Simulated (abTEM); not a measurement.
# Simulated microscope pictures of MgSc along [001]

MgSc (space group Pm3̄m, No. 221), with a = 3.593 Å. Multislice simulation (abTEM) with 300 keV electrons focused to a probe of 18 mrad half-angle, through 22 Å of crystal along [001], with the atoms at rest. The potential is that of free atoms plus the change by bonding from a density by PBE in GPAW (a 450 eV cutoff and 7 × 7 × 7 k-points).

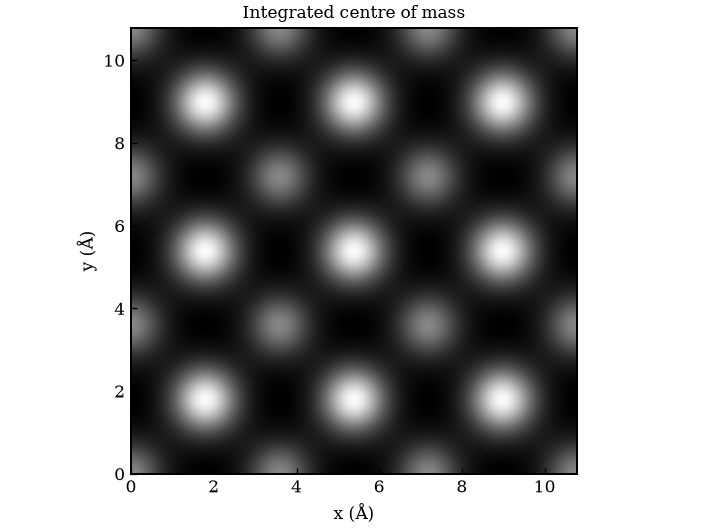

The integrated centre-of-mass signal is built from the deflection of the beam and is bright on the atoms; here the Sc column is the brightest and Mg the faintest of the columns.

Whether MgSc takes this structure at room conditions isn't tested here.

The run (abTEM, STEM image, MgSc) took 7.4 s on 1 thread of Arm Neoverse V1, shared host.
